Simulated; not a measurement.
# Mg(0001) + 1 ML O (hollow) / vacuum / Mg(0001): current against voltage, part 2 of 2

Wanted: I(V), the biased transmission and the potential profile of Mg(0001) + 1 ML O (hollow) / vacuum / Mg(0001).

unnamed code; plane-wave DFT, PBE, PAW files; relaxation of a short slab with its outermost layers held (the session's first sound run).

So far. Step 2 (Relaxing the junction's middle): The largest force component on a free atom ends at 0.016 eV/Å, under the tolerance of 0.03, after 10 steps.

### Step 3. Current against voltage

This step: plane-wave DFT, PBE, PAW files; density and current solved under bias between two reservoirs (Landauer), middle relaxed in a short slab, bulk layers laid on.

System of this step: Mg(0001) + 1 ML O (hollow) / vacuum / Mg(0001). The cell holds 22 atoms: 21 Mg and 1 O. Cell: a = 3.209 Å, b = 3.209 Å, c = 69.942 Å, α = 90.0°, β = 90.0°, γ = 120.0°. It derives from Mg. Regions: left lead, 12 atoms (11 Mg and 1 O); right lead, 10 atoms (10 Mg). Vacuum lies along c.

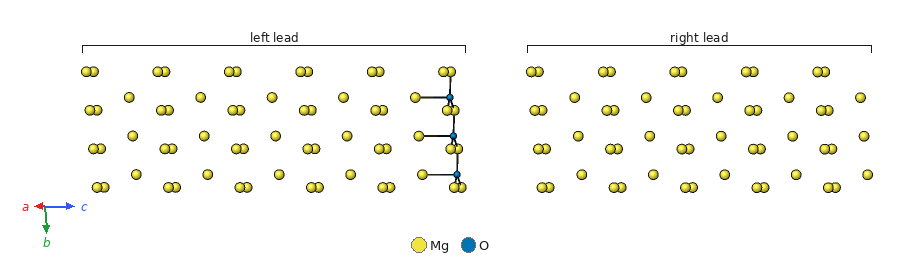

The cell of this step (magnesium yellow, oxygen blue). Bonds to atoms that aren't drawn are left out. 1×3×1 cells are drawn. Some periodic images of atoms are drawn too.

Contents of input.yaml:

```yaml
crystal:
  lattice:
    - [3.20927, 0.0, 0.0]
    - [-1.604635, 2.7793093476, 0.0]
    - [0.0, 0.0, 69.9418325101]
  atoms:
    - { symbol: Mg, position: [0.0, 0.0, 0.1000831655] }
    - { symbol: Mg, position: [0.3333333333, 0.6666666667, 0.1373307598] }
    - { symbol: Mg, position: [0.0, 0.0, 0.1745783541] }
    - { symbol: Mg, position: [0.3333333333, 0.6666666667, 0.2118259483] }
    - { symbol: Mg, position: [0.0, 0.0, 0.2490735426] }
    - { symbol: Mg, position: [0.3333333333, 0.6666666667, 0.2863211369] }
    - { symbol: Mg, position: [0.0, 0.0, 0.3235687312] }
    - { symbol: Mg, position: [0.3333333333, 0.6666666667, 0.3608163254] }
    - { symbol: Mg, position: [0.0, 0.0, 0.3980639197] }
    - { symbol: Mg, position: [0.3333333333, 0.6666666667, 0.4356849472] }
    - { symbol: Mg, position: [0.0, 0.0, 0.4725526724] }
    - { symbol: O, position: [0.3333333333, 0.6666666667, 0.4717205909] }
    - { symbol: Mg, position: [0.0, 0.0, 0.5640949093] }
    - { symbol: Mg, position: [0.3333333333, 0.6666666667, 0.6019360803] }
    - { symbol: Mg, position: [0.0, 0.0, 0.6391836746] }
    - { symbol: Mg, position: [0.3333333333, 0.6666666667, 0.6764312688] }
    - { symbol: Mg, position: [0.0, 0.0, 0.7136788631] }
    - { symbol: Mg, position: [0.3333333333, 0.6666666667, 0.7509264574] }
    - { symbol: Mg, position: [0.0, 0.0, 0.7881740517] }
    - { symbol: Mg, position: [0.3333333333, 0.6666666667, 0.8254216459] }
    - { symbol: Mg, position: [0.0, 0.0, 0.8626692402] }
    - { symbol: Mg, position: [0.3333333333, 0.6666666667, 0.8999168345] }
kpoints:
  mp_grid: { grid: [7, 7, 1] }
hamiltonian:
  xc: pbe
scf:
  occupations: { method: fermi_dirac, width: 0.1 }
  max_iter: 80
output:
  current_voltage:
    leads: [[3, 5], [17, 19]]
    bias: [0.5, -0.5, 1.0, -1.0]
    kmesh: [16, 16]
    de: 0.036
    electrode_ends: [11, 12]
  write_potential: true
  write_density: true
  volumetric_format: npy
  elf: true
```

Run with:

```bash
dft run input.yaml --threads 8 --pin off --max-ram 14336MiB --backend cpu --events-out ev --progress --plain --runs-dir out
```

Numbers of over 12 decimals in the logs are rounded to 6 here.

The log of the run:

```text
[...]
Crystal: 22 atoms, lattice volume = 623.850 Å³
Basis set: ecut = 420 eV, 12389 PW (Γ)
Bands: 130, of which v1, the nominal top of the filled ones, is band 108 counted from 1 (107 counted from 0)
Symmetry: 6 space group operations
[...]
k-points: 8 of 49 (time reversal used)
[...]
SCF iter   1: F=—  HF=-40969.310227 eV  |F-HF|=—  |Δ(HF+E_count)|=         —  Δρ=7.28e-3  dr2=2.34e2  ethr=1.77e-3  ⟨swp⟩=10.1  Hψ=4591  notcnv=0  defer=29
[...]
SCF iter   8: F=-40968.434107 eV  HF=-40968.434107 eV  |F-HF|=1.52e-8  |Δ(HF+E_count)|=   2.31e-8  Δρ=1.17e-6  dr2=2.91e-8  ethr=4.63e-11  ⟨swp⟩=14.2  Hψ=3884  notcnv=0
SCF 1 converged in 8 iterations: F = -40968.434107 eV  dr2 = 2.91e-8
[...]
bias +0 V, iteration  1: dr2 1.72e-2 eV, mean Fermi level 3.7899 eV
bias +0 V, iteration  2: dr2 4.28e-4 eV, mean Fermi level 3.7928 eV
bias +0 V, iteration  3: dr2 6.10e-5 eV, mean Fermi level 3.7928 eV
bias +0 V, iteration  4: dr2 4.32e-6 eV, mean Fermi level 3.7932 eV
bias +0 V, iteration  5: dr2 7.16e-7 eV, mean Fermi level 3.7931 eV
bias +0 V, iteration  6: dr2 3.46e-8 eV, mean Fermi level 3.7932 eV
bias +0.5 V, iteration  1: dr2 9.03e1 eV, mean Fermi level 3.7525 eV
bias +0.5 V, iteration  2: dr2 1.53e1 eV, mean Fermi level 3.7870 eV
bias +0.5 V, iteration  3: dr2 1.79e-1 eV, mean Fermi level 3.7877 eV
bias +0.5 V, iteration  4: dr2 3.26e-3 eV, mean Fermi level 3.7895 eV
bias +0.5 V, iteration  5: dr2 2.39e-4 eV, mean Fermi level 3.7901 eV
bias +0.5 V, iteration  6: dr2 1.23e-4 eV, mean Fermi level 3.7901 eV
bias +0.5 V, iteration  7: dr2 6.64e-6 eV, mean Fermi level 3.7901 eV
bias +0.5 V, iteration  8: dr2 2.03e-7 eV, mean Fermi level 3.7902 eV
bias +0.5 V, iteration  9: dr2 8.83e-8 eV, mean Fermi level 3.7902 eV
bias -0.5 V, iteration  1: dr2 4.78e-4 eV, mean Fermi level 3.7954 eV
bias -0.5 V, iteration  2: dr2 6.79e-5 eV, mean Fermi level 3.7963 eV
bias -0.5 V, iteration  3: dr2 7.02e-6 eV, mean Fermi level 3.7969 eV
bias -0.5 V, iteration  4: dr2 4.45e-7 eV, mean Fermi level 3.7970 eV
bias -0.5 V, iteration  5: dr2 6.64e-8 eV, mean Fermi level 3.7971 eV
bias +1 V, iteration  1: dr2 1.67e-3 eV, mean Fermi level 3.7835 eV
bias +1 V, iteration  2: dr2 2.78e-4 eV, mean Fermi level 3.7837 eV
bias +1 V, iteration  3: dr2 6.74e-5 eV, mean Fermi level 3.7848 eV
bias +1 V, iteration  4: dr2 2.41e-5 eV, mean Fermi level 3.7846 eV
bias +1 V, iteration  5: dr2 6.04e-6 eV, mean Fermi level 3.7847 eV
bias +1 V, iteration  6: dr2 8.11e-7 eV, mean Fermi level 3.7848 eV
bias +1 V, iteration  7: dr2 5.24e-8 eV, mean Fermi level 3.7848 eV
bias -1 V, iteration  1: dr2 2.21e-3 eV, mean Fermi level 3.7994 eV
bias -1 V, iteration  2: dr2 4.64e-4 eV, mean Fermi level 3.7984 eV
bias -1 V, iteration  3: dr2 8.50e-5 eV, mean Fermi level 3.7986 eV
bias -1 V, iteration  4: dr2 2.29e-5 eV, mean Fermi level 3.7984 eV
bias -1 V, iteration  5: dr2 2.51e-6 eV, mean Fermi level 3.7985 eV
bias -1 V, iteration  6: dr2 1.66e-7 eV, mean Fermi level 3.7985 eV
bias -1 V, iteration  7: dr2 2.06e-8 eV, mean Fermi level 3.7985 eV
transmission: 141 of 1410 steps passed
transmission: 282 of 1410 steps passed
[...]
transmission: 1410 of 1410 steps passed
[...]
SCF converged after 8 iterations
Free energy (F): -40968.434107 eV
[...]
Internal energy: -40968.137873 eV  (E = F + TS)
E sigma→0 (E₀):  -40968.285990 eV
Entropy (-TS):   -0.296235 eV (-13.465 meV/atom)
Fermi energy:    3.791266 eV
[...]
--- Band table (eV; the first three rows and the last of 8) ---
  k-point 0: bands = [... 104 lower, 0.7527, 0.8664, 1.6565, 1.7632, 2.3514, 2.4412, 3.4528, 3.5302, ... 18 higher]
  k-point 1: bands = [... 104 lower, 1.1374, 1.2502, 2.0411, 2.1589, 2.7219, 2.8351, 3.8380, 3.9255, ... 18 higher]
  k-point 2: bands = [... 104 lower, 2.2749, 2.3446, 3.1666, 3.2517, 3.8268, 3.9173, 4.8968, 4.9828, ... 18 higher]
  k-point 7: bands = [... 104 lower, 4.0733, 4.1263, 4.1329, 4.1442, 4.1535, 4.1708, 4.2660, 4.2815, ... 18 higher]
--- Current–voltage curve ---
  leads      : [3, 5] from 7.00 to 27.84 and [17, 19] from 42.10 to 62.94 Å, reservoirs outside 20.26 and 49.68
  electrodes : end at 32.99 and 39.45 Å
  density    : 174 bands, filled at a thermal energy of 1.000e-1 eV; current at 300 K
  bias (V)   current (A)   every other point   every other energy   edges, levels   drop (V)   electrons moved   misfit (meV)   iterations
        +0      0.0000e0            0.0000e0             0.0000e0        0.0000e0     +0.000            0.00e0           36.5   6
      +0.5     2.4828e-7           2.4719e-7            2.4831e-7      7.2340e-12     +0.497           6.94e-3           36.5   9
      -0.5    -2.7082e-7          -2.6893e-7           -2.7086e-7      1.5213e-11     -0.496          -6.79e-3           38.4   5
        +1     5.1137e-7           5.1173e-7            5.1140e-7      2.4292e-12     +0.993           1.40e-2           36.7   7
        -1    -6.4448e-7          -6.4315e-7           -6.4453e-7      3.3128e-12     -0.993          -1.33e-2           41.8   7
  At 0 V the conductance is 5.1032e-7 S, 5.7213e12 S/m².
```

The job ended after 3.5 min (8 threads of Intel Xeon Platinum 8488C (Sapphire Rapids), shared host; peak memory 4 GiB; 21 min of CPU time).

Numbers from this step:

| Property | Result |
| --- | --- |
| free energy | -40968.4341 eV |
| energy at zero smearing | -40968.2860 eV |
| Fermi energy | 3.791 eV |
| conductance at 0 V | 5.72e12 S/m² |
| conductance at 0 V per cell | 0.006586 G₀ |
| current at 0.5 V | 2.48e-7 A |
| voltage drop at 0.5 V | 0.4965 V |
| current at -0.5 V | -2.71e-7 A |
| voltage drop at -0.5 V | -0.4965 V |
| current at 1 V | 5.11e-7 A |
| voltage drop at 1 V | 0.9931 V |
| current at -1 V | -6.44e-7 A |
| voltage drop at -1 V | -0.9927 V |
| cell area | 8.920 Å² |
| I/V at the lowest positive bias, per cell | 0.006409 G₀ |

Cell area 8.920 Å². Table of current through one cell, I by bias:

```
bias (V)  current through one cell, I (μA)
  -1.000                            -0.644
  -0.500                            -0.271
   0.000                                 0
   0.500                             0.248
   1.000                             0.511
```

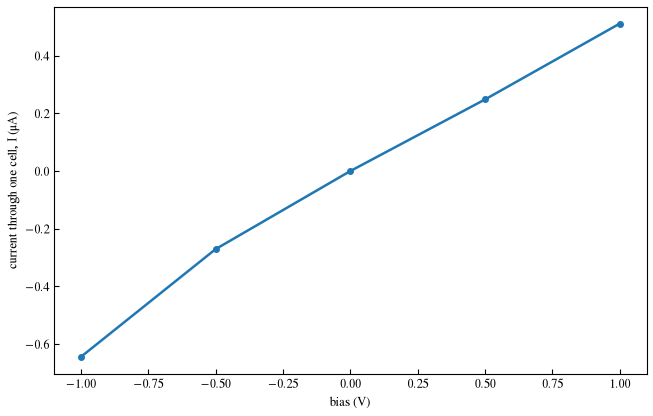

Current through one cell, I against bias.

Curves for up to five of the biases; the window between the two Fermi levels is ±V/2. Table of transmission per spin, zone mean by energy, zero at the mean Fermi level; read off at these points:

```
energy (eV)      0 V    0.5 V   -0.5 V      1 V     -1 V
      -0.75        -        -        -   4.5e-4   5.2e-4
      -0.50        -  0.00187  0.00180  0.00152  0.00160
      -0.25  0.00376  0.00341  0.00350  0.00295  0.00318
       0.00  0.00654  0.00607  0.00654  0.00533  0.00633
       0.25   0.0116   0.0105   0.0120  0.00953   0.0122
       0.50        -   0.0189   0.0224   0.0168   0.0233
       0.75        -        -        -   0.0299   0.0434
```

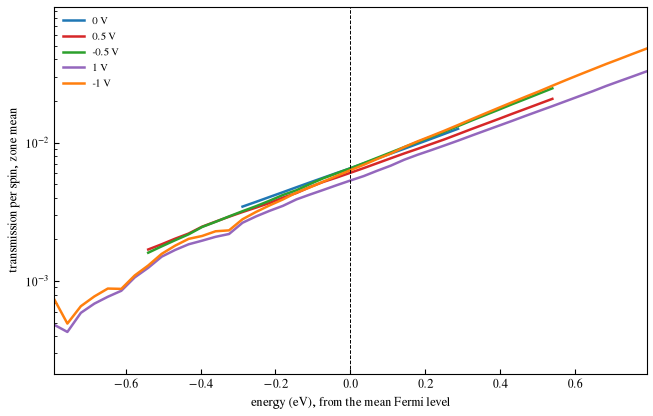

Transmission per spin, zone mean against energy.

The open channels of the leads at 0 V, zone mean by energy, zero at the Fermi level:

```
energy (eV)  channels left  channels right
     -0.288          0.848           0.848
     -0.252          0.824           0.824
     -0.216          0.871           0.871
     -0.180          0.895           0.895
     -0.144          0.941           0.941
     -0.108          0.941           0.941
     -0.072          0.941           0.941
     -0.036          0.941           0.941
      0.000          0.918           0.918
      0.036           1.06            1.06
      0.072           1.06            1.06
      0.108          0.965           0.965
      0.144          0.941           0.941
      0.180           1.08            1.08
      0.216           1.01            1.01
      0.252           1.01            1.01
      0.288          0.965           0.965
```

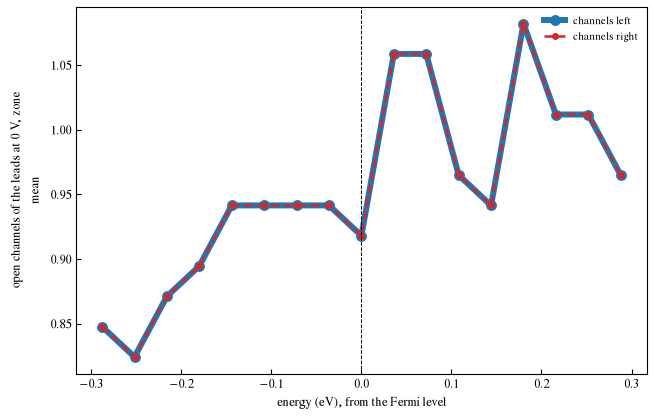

Open channels of the leads at 0 V, zone mean against energy.

Hartree potential energy less that at 0 V, planar mean against z:

```
z (Å)  0.5 V (eV)  -0.5 V (eV)  1 V (eV)  -1 V (eV)
    0     -0.0126     -0.00325   -0.0180    -7.5e-4
   10       0.247       -0.245     0.491     -0.491
   20       0.247       -0.242     0.491     -0.486
   30       0.244       -0.243     0.486     -0.489
   40      -0.250        0.251    -0.503      0.500
   50      -0.249        0.254    -0.500      0.504
   60      -0.253        0.254    -0.505      0.505
```

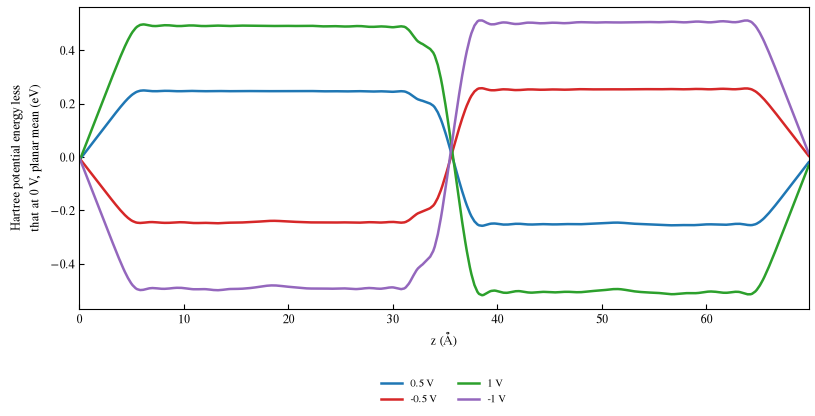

Hartree potential energy less that at 0 V, planar mean, plotted against z.

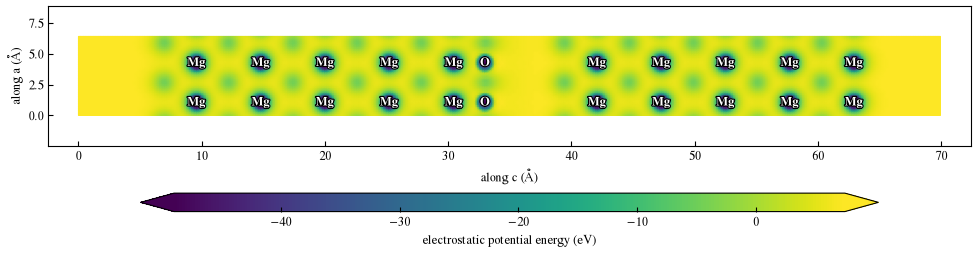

Electrostatic potential energy in the ca plane at fractional y = 0.667, with atoms of Mg and O within 0.2 Å of it. With pseudopotentials it is smooth inside the atoms' cores, unlike the true potential.

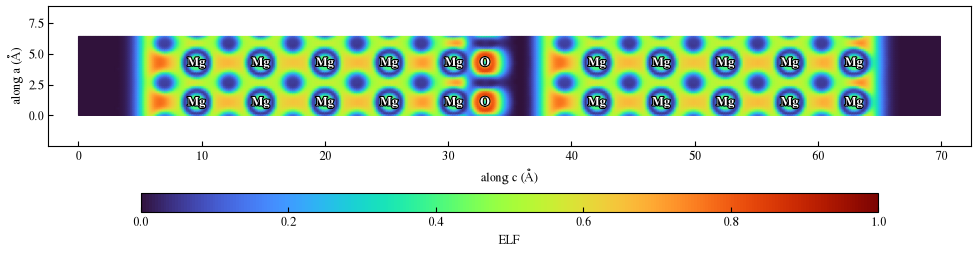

ELF in the ca plane at fractional y = 0.667, with atoms of Mg and O within 0.2 Å of it. It is the smooth field of the valence electrons, not physical close to the nuclei.

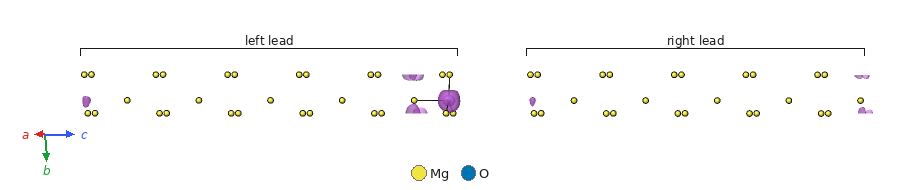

Surface of ELF = 0.76. Bonds to atoms that aren't drawn are left out. O lies hidden behind other atoms in this view.

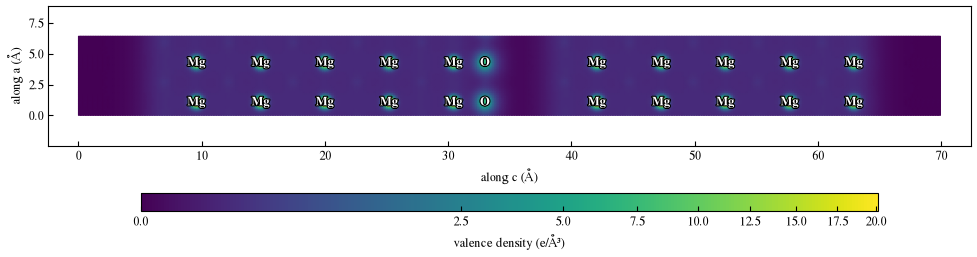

Valence density in the ca plane at fractional y = 0.667, with atoms of Mg and O within 0.2 Å of it. It is the smooth field of the valence electrons, not physical close to the nuclei. The colour scale is stretched toward low values.

The biased cycles converged, and the potential of a lead differs from one period to the next by at most 42 meV, within some hundredths of an eV as wanted.

By hand: at 1 V the transmission averages 0.00649 per spin between −V/2 and V/2, so I ≈ G0 T V = 7.748×10⁻⁵ S × 0.00649 × 1 V = 5.0e-7 A, against 5.1e-7 A from the program's sum.

### Step 4. Differences of the sweep

This step: plane-wave DFT, PBE, PAW files; density and current solved under bias between two reservoirs (Landauer), differences of the sweep.

Table of dI/dV by differences by bias:

```
bias (V)  dI/dV by differences (G0 a cell)
  -0.750                           0.00965
  -0.250                           0.00699
   0.250                           0.00641
   0.750                           0.00679
```

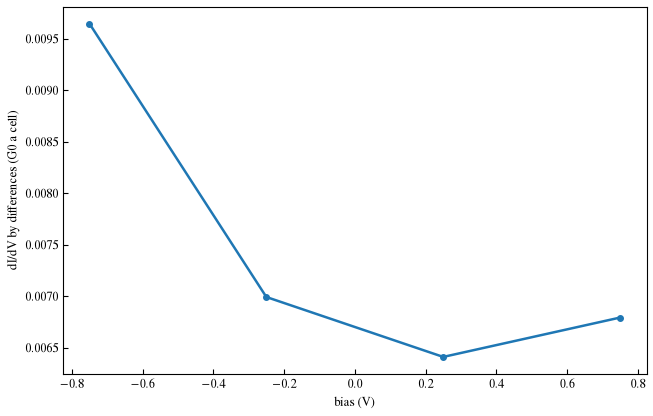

dI/dV by differences against bias.

Rectification, by row:

```
|V| (V)  I(+V) / |I(-V)|
    0.5           0.9168
      1           0.7935
```

### Step 5. Summary of results

- conductance at 0 V: 5.7e12 S/m²
- current density at -1 V: -7.23e12 A/m²
- current density at -0.5 V: -3.04e12 A/m²
- current density at 0.5 V: 2.78e12 A/m²
- current density at 1 V: 5.73e12 A/m²
- voltage drop at 1 V: 0.993 V

**Reading.** The junction passes 5.7e12 A/m² at 1 V and has a conductance of 5.7e12 S/m² at 0 V. With 0.0066 G0 per surface cell the junction is in the tunnelling regime. 99.3 % of the bias falls between the cuts in the two leads at 1 V, the rest at the reservoirs. From 0.5 to 1 V in size, I/V changes by a factor of 1.0 on the positive branch (near linear) and 1.2 on the negative one (superlinear). At ±1 V the current is 1.3 times larger when the upper lead has the higher Fermi level, and the half mesh gives the same sense (1.3). On every other k-point the current differs by up to 0.69 % (at -0.5 V), a sign, though no proof, that the mesh serves. After relaxation the O layer stands -0.058 Å over the lower face and 6.5 Å under the upper one. A full monolayer in a 1×1 cell is an idealisation; many of these adsorbates order at lower coverage.

[Logs are printed without paths, hosts, clocks, repeated set-up lines and the standing remarks that a program may print on its own settings, such as how far it seeks lower states.]

[Hosts, paths, dates, database ids (printed as entryN), source tags and the programs' standing remarks are cut or masked in the printed files.]
